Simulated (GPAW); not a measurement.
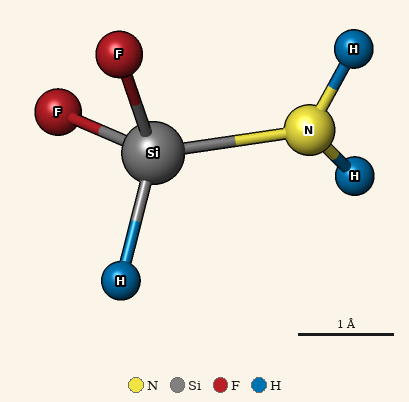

**Figure 1.** The input geometry (ball-and-stick view, seen at a tilt).

Property calculation of SiNH₃F₂

System: SiNH₃F₂, SMILES N[SiH](F)F.
Method: PBE/dzp, scalar-relativistic datasets (GPAW 26.7.0).

The geometry comes from this level: GFN2-xTB.

### The input (mol.py)
```python
import numpy as np
from ase import Atoms
from ase.units import Bohr, Debye
from gpaw import GPAW

# Set up the molecule
positions_bohr = np.array(
              [[ -0.951572,   1.739739,  -0.343892],
               [  0.774844,  -0.936133,   0.046223],
               [  1.602696,  -0.959660,   2.942852],
               [ -0.801282,  -3.509429,  -0.208815],
               [ -1.811529,   2.175434,  -1.976257],
               [ -1.741080,   2.629705,   1.138598],
               [  2.927942,  -1.139656,  -1.598727]])
atoms = Atoms('NSiFFHHH', positions=positions_bohr * Bohr)
atoms.center(vacuum=4.5)

# GPAW settings
calc = GPAW(mode='lcao', basis='dzp', h=0.18, xc='PBE', maxiter=150, txt='-')
atoms.calc = calc

energy = atoms.get_potential_energy()
print(f'Energy = {energy:.5f} eV')
forces = atoms.get_forces()
print('Forces (eV/Ang)')
for symbol, f in zip(atoms.symbols, forces):
    print(f'{symbol:2} {f[0]:9.4f} {f[1]:9.4f} {f[2]:9.4f}')
dipole = atoms.get_dipole_moment() / Debye
print(f'Dipole: {np.linalg.norm(dipole):.3f} D')
homo, lumo = calc.get_homo_lumo()
print(f'HOMO = {homo:.3f} eV')
print(f'LUMO: {lumo:.3f} eV')
print(f'Gap: {lumo - homo:.3f} eV')
```

Run on 1 thread of Arm Neoverse V1, 24 GiB of memory available, shared host.

Run as:
```bash
python3 -u mol.py | tee mol.out
```

### Log
```
__  _  _
 | _ |_)|_||  |
 |__||  | ||/\| - 26.7.0

units:  Angstrom and eV
cores:  1
OpenMP: False

Versions:
  Python: 3.12.14
  ASE:    3.29.0
  Numpy:  2.5.5
  Scipy:  1.18.1
  Libxc:  7.0.0

        _gpaw.cpython-312-aarch64-linux-gnu.so

Input parameters:
  mode=LCAO(),
  basis={'default': 'dzp'},
  h=0.18,
  maxiter=150,
  xc=XC(name='PBE')
         .---------------------------.
        /|                           |
       / |                           |
      /  |                           |
     /   |                           |
    /    |                           |
   /     |                           |
  /      |                           |
 *       |                           |
 |       |                           |
 |       |       H  F                |
 |       |        NSi                |
 |       |       H                   |
 |       |      F     H              |
 |       .---------------------------.
 |      /                           /
 |     /                           /
 |    /                           /
 |   /                           /
 |  /                           /
 | /                           /
 |/                           /
 *---------------------------*

Atoms  # Å, Bohr magnetons
|   | symbol |        x |        y |        z |    initial magnetic moments |
|---|--------|----------|----------|----------|-----------------------------|
| 0 |      N | 4.955070 | 7.277740 | 5.363810 | ( 0.0000,  0.0000,  0.0000) |
| 1 |     Si | 5.868650 | 5.861730 | 5.570250 | ( 0.0000,  0.0000,  0.0000) |
| 2 |      F | 6.306730 | 5.849280 | 7.103080 | ( 0.0000,  0.0000,  0.0000) |
| 3 |      F | 5.034600 | 4.500000 | 5.435290 | ( 0.0000,  0.0000,  0.0000) |
| 4 |      H | 4.500000 | 7.508300 | 4.500000 | ( 0.0000,  0.0000,  0.0000) |
| 5 |      H | 4.537280 | 7.748690 | 6.148310 | ( 0.0000,  0.0000,  0.0000) |
| 6 |      H | 7.008020 | 5.754030 | 4.699780 | ( 0.0000,  0.0000,  0.0000) |

Unit cell  # Å
| periodic |         x |         y |         z |   lengths |    angles |
|----------|-----------|-----------|-----------|-----------|-----------|
|       no | 11.508020 |  0.000000 |  0.000000 | 11.508020 | 90.000000 |
|       no |  0.000000 | 12.248690 |  0.000000 | 12.248690 | 90.000000 |
|       no |  0.000000 |  0.000000 | 11.603080 | 11.603080 | 90.000000 |

Number of symmetries: 1
Symmetry operations  # r_c * U_cc + t_c -> r_c
|   | kind |            matrix            |
|---|------|------------------------------|
| 0 |  E   |  1, 0, 0,  0, 1, 0,  0, 0, 1 |

BZ-sampling:
  Number of BZ points: 1
  Number of IBZ points: 1

  Monkhorst-Pack size: [1, 1, 1]
  Monkhorst-Pack shift: [0, 0, 0]

K-points  # in reciprocal-cell coordinates
|   |                                coordinates |     weight |
|---|--------------------------------------------|------------|
| 0 | (  0.00000000,   0.00000000,   0.00000000) | 1.00000000 |

basis functions: 67
Spin-components: 1 (collinear spins)
Bands:           19
Projectors:      29
Spin-degeneracy: 2
Datatype:        <class 'float'>

  Storage: CPU
  Wave functions: 10_184 bytes (10_184 per core)

Parallelization:
  kpt:    1
  domain: 1
  band:   1

Density:
  Valence electrons: 26.0
  Components: 1
  Grid points: [64 68 64]
  Charge: 0.0  # |e|

Potential:
  Grid points: [64 68 64]

species:
  N:
    name:    Nitrogen
    Z:       7.0
    valence: 5
    core:    2
    charge:  0.0  # [|e|]
    file:    N.PBE.gz
    compensation charges:
      type: gauss
      rc: 0.18  # [Å]
      lmax: 2
    cutoffs:
      filter: 1.11  # [Å]
      core: 0.96  # [Å]
    projectors
    | kind |    occ | energy [eV] | rcut [Å] |
    |------|--------|-------------|----------|
    |   2s |  2.000 |     -18.583 |    0.603 |
    |   2p |  3.000 |      -7.089 |    0.529 |
    |    s |        |       8.629 |    0.603 |
    |    p |        |      20.123 |    0.529 |
    |    d |        |       0.000 |    0.577 |

    LCAO basis set for N:
      Name: dzp
      File: N.dzp.basis.gz
      Number of radial functions: 5
      Number of spherical harmonics: 13
        l=0, rc=4.8594 Bohr: 2s-sz confined orbital
        l=1, rc=6.0625 Bohr: 2p-sz confined orbital
        l=0, rc=2.6094 Bohr: 2s-dz split-valence wave
        l=1, rc=3.2656 Bohr: 2p-dz split-valence wave
        l=2, rc=6.0625 Bohr: d-type Gaussian polarization
      Number of RI-basis functions 0

  Si:
    name:    Silicon
    Z:       14.0
    valence: 4
    core:    10
    charge:  0.0  # [|e|]
    file:    Si.PBE.gz
    compensation charges:
      type: gauss
      rc: 0.33  # [Å]
      lmax: 2
    cutoffs:
      filter: 1.86  # [Å]
      core: 2.06  # [Å]
    projectors
    | kind |    occ | energy [eV] | rcut [Å] |
    |------|--------|-------------|----------|
    |   3s |  2.000 |     -10.812 |    1.058 |
    |   3p |  2.000 |      -4.081 |    1.058 |
    |    s |        |      16.399 |    1.058 |
    |    p |        |      23.130 |    1.058 |
    |    d |        |       0.000 |    1.058 |

    LCAO basis set for Si:
      Name: dzp
      File: Si.dzp.basis.gz
      Number of radial functions: 5
      Number of spherical harmonics: 13
        l=0, rc=6.8594 Bohr: 3s-sz confined orbital
        l=1, rc=9.0625 Bohr: 3p-sz confined orbital
        l=0, rc=3.8906 Bohr: 3s-dz split-valence wave
        l=1, rc=5.2344 Bohr: 3p-dz split-valence wave
        l=2, rc=9.0625 Bohr: d-type Gaussian polarization
      Number of RI-basis functions 0

  F:
    name:    Fluorine
    Z:       9.0
    valence: 7
    core:    2
    charge:  0.0  # [|e|]
    file:    F.PBE.gz
    compensation charges:
      type: gauss
      rc: 0.20  # [Å]
      lmax: 2
    cutoffs:
      filter: 1.14  # [Å]
      core: 0.74  # [Å]
    projectors
    | kind |    occ | energy [eV] | rcut [Å] |
    |------|--------|-------------|----------|
    |   2s |  2.000 |     -29.898 |    0.635 |
    |   2p |  5.000 |     -11.110 |    0.635 |
    |    s |        |      -2.687 |    0.635 |
    |    p |        |      16.102 |    0.635 |
    |    d |        |       0.000 |    0.635 |

    LCAO basis set for F:
      Name: dzp
      File: F.dzp.basis.gz
      Number of radial functions: 5
      Number of spherical harmonics: 13
        l=0, rc=3.8594 Bohr: 2s-sz confined orbital
        l=1, rc=4.8750 Bohr: 2p-sz confined orbital
        l=0, rc=2.0156 Bohr: 2s-dz split-valence wave
        l=1, rc=2.6094 Bohr: 2p-dz split-valence wave
        l=2, rc=4.8750 Bohr: d-type Gaussian polarization
      Number of RI-basis functions 0

  H:
    name:    Hydrogen
    Z:       1.0
    valence: 1
    core:    0
    charge:  0.0  # [|e|]
    file:    H.PBE.gz
    compensation charges:
      type: gauss
      rc: 0.15  # [Å]
      lmax: 2
    cutoffs:
      filter: 0.85  # [Å]
      core: 0.53  # [Å]
    projectors
    | kind |    occ | energy [eV] | rcut [Å] |
    |------|--------|-------------|----------|
    |   1s |  1.000 |      -6.494 |    0.476 |
    |    s |        |      20.717 |    0.476 |
    |    p |        |       0.000 |    0.476 |

    LCAO basis set for H:
      Name: dzp
      File: H.dzp.basis.gz
      Number of radial functions: 3
      Number of spherical harmonics: 5
        l=0, rc=6.4219 Bohr: 1s-sz confined orbital
        l=0, rc=3.6094 Bohr: 1s-dz split-valence wave
        l=1, rc=6.4219 Bohr: p-type Gaussian polarization
      Number of RI-basis functions 0

Reference energy: -14833.697812  # eV

eigensolver:
  <gpaw.new.lcao.eigensolver.LCAOEigensolver object at 0xe949d04a5fa0>
density mixing:
  MSR1-Mixer
  Pratt-step length: 0.05
  Maximum mixing coefficient: 0.75
  Old densities: 10
  SVD Regularization: 0.005
  Good broyden scale: 1.0
  Trust region scale: 1.0
  Backstep threshold: 4.0
  History deletion threshold: 6.0
  Fourier metric: weight=20.0, sigma=0.015

occupation numbers:
  # Zero width

FastPoissonSolver using
    Stencil: 6*3+1=19 point O(h^6) finite-difference Laplacian
    FFT axes: []
    FST axes: [np.int64(0), np.int64(2), np.int64(1)]

xc functional:
  name: PBE with 2 nearest neighbor stencil
interpolation: tri-quintic # 5. degree polynomial

         .---------------------------.
        /|                           |
       / |                           |
      /  |                           |
     /   |                           |
    /    |                           |
   /     |                           |
  /      |                           |
 *       |                           |
 |       |                           |
 |       |       H  F                |
 |       |        NSi                |
 |       |       H                   |
 |       |      F     H              |
 |       .---------------------------.
 |      /                           /
 |     /                           /
 |    /                           /
 |   /                           /
 |  /                           /
 | /                           /
 |/                           /
 *---------------------------*

Atoms  # Å, Bohr magnetons
|   | symbol |        x |        y |        z |    initial magnetic moments |
|---|--------|----------|----------|----------|-----------------------------|
| 0 |      N | 4.955070 | 7.277740 | 5.363810 | ( 0.0000,  0.0000,  0.0000) |
| 1 |     Si | 5.868650 | 5.861730 | 5.570250 | ( 0.0000,  0.0000,  0.0000) |
| 2 |      F | 6.306730 | 5.849280 | 7.103080 | ( 0.0000,  0.0000,  0.0000) |
| 3 |      F | 5.034600 | 4.500000 | 5.435290 | ( 0.0000,  0.0000,  0.0000) |
| 4 |      H | 4.500000 | 7.508300 | 4.500000 | ( 0.0000,  0.0000,  0.0000) |
| 5 |      H | 4.537280 | 7.748690 | 6.148310 | ( 0.0000,  0.0000,  0.0000) |
| 6 |      H | 7.008020 | 5.754030 | 4.699780 | ( 0.0000,  0.0000,  0.0000) |

Unit cell  # Å
| periodic |         x |         y |         z |   lengths |    angles |
|----------|-----------|-----------|-----------|-----------|-----------|
|       no | 11.508020 |  0.000000 |  0.000000 | 11.508020 | 90.000000 |
|       no |  0.000000 | 12.248690 |  0.000000 | 12.248690 | 90.000000 |
|       no |  0.000000 |  0.000000 | 11.603080 | 11.603080 | 90.000000 |

Number of symmetries: 1
Symmetry operations  # r_c * U_cc + t_c -> r_c
|   | kind |            matrix            |
|---|------|------------------------------|
| 0 |  E   |  1, 0, 0,  0, 1, 0,  0, 0, 1 |

BZ-sampling:
  Number of BZ points: 1
  Number of IBZ points: 1

  Monkhorst-Pack size: [1, 1, 1]
  Monkhorst-Pack shift: [0, 0, 0]

K-points  # in reciprocal-cell coordinates
|   |                                coordinates |     weight |
|---|--------------------------------------------|------------|
| 0 | (  0.00000000,   0.00000000,   0.00000000) | 1.00000000 |

basis functions: 67
Spin-components: 1 (collinear spins)
Bands:           19
Projectors:      29
Spin-degeneracy: 2
Datatype:        <class 'float'>

  Storage: CPU
  Wave functions: 10_184 bytes (10_184 per core)

Parallelization:
  kpt:    1
  domain: 1
  band:   1

Density:
  Valence electrons: 26.0
  Components: 1
  Grid points: [64 68 64]
  Charge: 0.0  # |e|

Potential:
  Grid points: [64 68 64]

species:
  N:
    name:    Nitrogen
    Z:       7.0
    valence: 5
    core:    2
    charge:  0.0  # [|e|]
    file:    N.PBE.gz
    compensation charges:
      type: gauss
      rc: 0.18  # [Å]
      lmax: 2
    cutoffs:
      filter: 1.11  # [Å]
      core: 0.96  # [Å]
    projectors
    | kind |    occ | energy [eV] | rcut [Å] |
    |------|--------|-------------|----------|
    |   2s |  2.000 |     -18.583 |    0.603 |
    |   2p |  3.000 |      -7.089 |    0.529 |
    |    s |        |       8.629 |    0.603 |
    |    p |        |      20.123 |    0.529 |
    |    d |        |       0.000 |    0.577 |

    LCAO basis set for N:
      Name: dzp
      File: N.dzp.basis.gz
      Number of radial functions: 5
      Number of spherical harmonics: 13
        l=0, rc=4.8594 Bohr: 2s-sz confined orbital
        l=1, rc=6.0625 Bohr: 2p-sz confined orbital
        l=0, rc=2.6094 Bohr: 2s-dz split-valence wave
        l=1, rc=3.2656 Bohr: 2p-dz split-valence wave
        l=2, rc=6.0625 Bohr: d-type Gaussian polarization
      Number of RI-basis functions 0

  Si:
    name:    Silicon
    Z:       14.0
    valence: 4
    core:    10
    charge:  0.0  # [|e|]
    file:    Si.PBE.gz
    compensation charges:
      type: gauss
      rc: 0.33  # [Å]
      lmax: 2
    cutoffs:
      filter: 1.86  # [Å]
      core: 2.06  # [Å]
    projectors
    | kind |    occ | energy [eV] | rcut [Å] |
    |------|--------|-------------|----------|
    |   3s |  2.000 |     -10.812 |    1.058 |
    |   3p |  2.000 |      -4.081 |    1.058 |
    |    s |        |      16.399 |    1.058 |
    |    p |        |      23.130 |    1.058 |
    |    d |        |       0.000 |    1.058 |

    LCAO basis set for Si:
      Name: dzp
      File: Si.dzp.basis.gz
      Number of radial functions: 5
      Number of spherical harmonics: 13
        l=0, rc=6.8594 Bohr: 3s-sz confined orbital
        l=1, rc=9.0625 Bohr: 3p-sz confined orbital
        l=0, rc=3.8906 Bohr: 3s-dz split-valence wave
        l=1, rc=5.2344 Bohr: 3p-dz split-valence wave
        l=2, rc=9.0625 Bohr: d-type Gaussian polarization
      Number of RI-basis functions 0

  F:
    name:    Fluorine
    Z:       9.0
    valence: 7
    core:    2
    charge:  0.0  # [|e|]
    file:    F.PBE.gz
    compensation charges:
      type: gauss
      rc: 0.20  # [Å]
      lmax: 2
    cutoffs:
      filter: 1.14  # [Å]
      core: 0.74  # [Å]
    projectors
    | kind |    occ | energy [eV] | rcut [Å] |
    |------|--------|-------------|----------|
    |   2s |  2.000 |     -29.898 |    0.635 |
    |   2p |  5.000 |     -11.110 |    0.635 |
    |    s |        |      -2.687 |    0.635 |
    |    p |        |      16.102 |    0.635 |
    |    d |        |       0.000 |    0.635 |

    LCAO basis set for F:
      Name: dzp
      File: F.dzp.basis.gz
      Number of radial functions: 5
      Number of spherical harmonics: 13
        l=0, rc=3.8594 Bohr: 2s-sz confined orbital
        l=1, rc=4.8750 Bohr: 2p-sz confined orbital
        l=0, rc=2.0156 Bohr: 2s-dz split-valence wave
        l=1, rc=2.6094 Bohr: 2p-dz split-valence wave
        l=2, rc=4.8750 Bohr: d-type Gaussian polarization
      Number of RI-basis functions 0

  H:
    name:    Hydrogen
    Z:       1.0
    valence: 1
    core:    0
    charge:  0.0  # [|e|]
    file:    H.PBE.gz
    compensation charges:
      type: gauss
      rc: 0.15  # [Å]
      lmax: 2
    cutoffs:
      filter: 0.85  # [Å]
      core: 0.53  # [Å]
    projectors
    | kind |    occ | energy [eV] | rcut [Å] |
    |------|--------|-------------|----------|
    |   1s |  1.000 |      -6.494 |    0.476 |
    |    s |        |      20.717 |    0.476 |
    |    p |        |       0.000 |    0.476 |

    LCAO basis set for H:
      Name: dzp
      File: H.dzp.basis.gz
      Number of radial functions: 3
      Number of spherical harmonics: 5
        l=0, rc=6.4219 Bohr: 1s-sz confined orbital
        l=0, rc=3.6094 Bohr: 1s-dz split-valence wave
        l=1, rc=6.4219 Bohr: p-type Gaussian polarization
      Number of RI-basis functions 0

Reference energy: -14833.697812  # eV

eigensolver:
  <gpaw.new.lcao.eigensolver.LCAOEigensolver object at 0xe949ce39dd60>
density mixing:
  MSR1-Mixer
  Pratt-step length: 0.05
  Maximum mixing coefficient: 0.75
  Old densities: 10
  SVD Regularization: 0.005
  Good broyden scale: 1.0
  Trust region scale: 1.0
  Backstep threshold: 4.0
  History deletion threshold: 6.0
  Fourier metric: weight=20.0, sigma=0.015

occupation numbers:
  # Zero width

FastPoissonSolver using
    Stencil: 6*3+1=19 point O(h^6) finite-difference Laplacian
    FFT axes: []
    FST axes: [np.int64(0), np.int64(2), np.int64(1)]

xc functional:
  name: PBE with 2 nearest neighbor stencil
interpolation: tri-quintic # 5. degree polynomial

Initialization done in: 4.834 s

convergence criteria:
- Maximum [total energy] change in last 3 cyles: 0.0005 eV / valence electron
- Maximum integral of absolute [dens]ity change: 0.0001 electrons / valence electron
- Maximum integral of absolute [eigenst]ate change: 4e-08 eV^2 / valence electron
maximum number of iterations: 150

SCF iterations
|iter     |     time |      energy | eigst |  dens |
|---------|----------|-------------|-------|-------|
|iter:   1| 00:00:05 |  -36.214331 |      c|       |
|iter:   2| 00:00:06 |  -35.685463 |      c| -0.83 |
|iter:   3| 00:00:06 |  -33.939913 |      c| -0.87 |
|iter:   4| 00:00:07 |  -33.923202 |      c| -1.44 |
|iter:   5| 00:00:08 |  -33.920225 |      c| -1.81 |
|iter:   6| 00:00:08 |  -33.920168c|      c| -2.72 |
|iter:   7| 00:00:09 |  -33.920147c|      c| -3.16 |
|iter:   8| 00:00:10 |  -33.920147c|      c| -3.68 |
|iter:   9| 00:00:10 |  -33.920147c|      c| -4.26c|

Converged in 9 steps
SCF loop duration: 5.349 s (0.594 s/step)
Energy contributions relative to reference atoms: (reference = -14833.697812)

Energy contributions:
  Kinetic:          41.194289
  Coulomb:         -39.710092
  Zero:              0.656013
  External:          0.000000
  Xc:              -36.060357
  Entropy:           0.000000
  Spinorbit:         0.000000
  ----------------------------
  Free energy:     -33.920147
  Extrapolated:    -33.920147

dipole moment: (-0.159519, 0.412744, -0.278976)  # |e|*Ang

Fermi level: -3.056
Eigenvalues  # (at kpt = [0.000, 0.000, 0.000])
| band index |      eig [eV] | occ [0-2] |
|------------|---------------|-----------|
|          0 |       -29.623 |     2.000 |
|        ... |               |           |
|          5 |       -11.456 |     2.000 |
|          6 |       -11.227 |     2.000 |
|          7 |       -10.879 |     2.000 |
|          8 |        -9.858 |     2.000 |
|          9 |        -9.527 |     2.000 |
|         10 |        -9.183 |     2.000 |
|         11 |        -8.589 |     2.000 |
|         12 |        -6.534 |     2.000 |
|         13 |         0.422 |     0.000 |
|         14 |         1.240 |     0.000 |
|         15 |         1.779 |     0.000 |
|         16 |         2.811 |     0.000 |
|         17 |         3.292 |     0.000 |
|         18 |         4.184 |     0.000 |

Gap: 6.956 eV
Transition (v -> c):
  (s=0, k=0, n=12, [0.00, 0.00, 0.00]) -> (s=0, k=0, n=13, [0.00, 0.00, 0.00])
No difference between direct/indirect transitions
vacuum-level: 0.000  # V
Energy = -33.92015 eV

Forces  # eV/Ang
|        x |        y |        z |
|----------|----------|----------|
|  0.97412 | -0.45317 | -0.03800 |  # N    0
| -0.69004 |  0.69952 | -0.08242 |  # Si   1
|  0.63145 |  0.20324 |  1.41395 |  # F    2
| -0.67677 | -1.02907 | -0.39803 |  # F    3
| -0.49423 |  0.24702 | -1.01146 |  # H    4
| -0.43378 |  0.36283 |  0.84587 |  # H    5
|  0.75456 | -0.02685 | -0.69443 |  # H    6

Force computation time: 0.233  # s
Forces (eV/Ang)
N     0.9741   -0.4532   -0.0380
Si   -0.6900    0.6995   -0.0824
F     0.6314    0.2032    1.4139
F    -0.6768   -1.0291   -0.3980
H    -0.4942    0.2470   -1.0115
H    -0.4338    0.3628    0.8459
H     0.7546   -0.0268   -0.6944
Dipole: 2.513 D
HOMO = -6.534 eV
LUMO: 0.422 eV
Gap: 6.956 eV
```

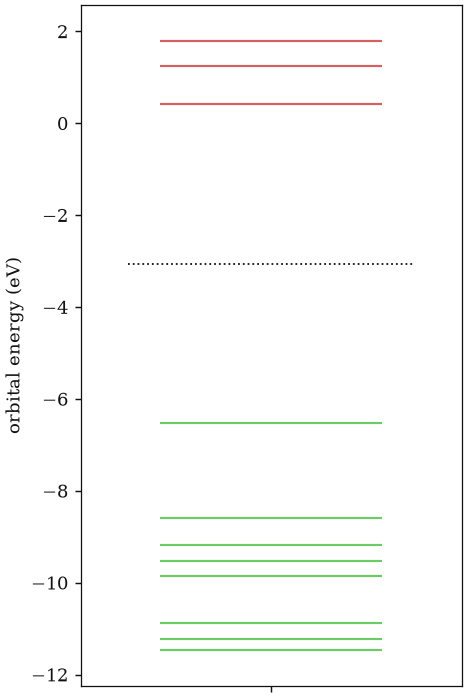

**Figure 2.** Orbital energies near the frontier; the dotted line parts filled from empty levels, and levels within 0.02 eV of each other stand side by side. Highest filled −6.53 eV, lowest empty 0.42 eV, 6.95 eV apart.

### Results in brief

```csv
quantity,value
outcome,converged
energy relative to the program's reference atoms,−33.9201 eV
basis functions,67
largest force,1.562 eV/Å
HOMO,−6.53 eV
LUMO,0.42 eV
dipole moment,2.51 D
wall time,11 s
peak memory,0.68 GiB
```
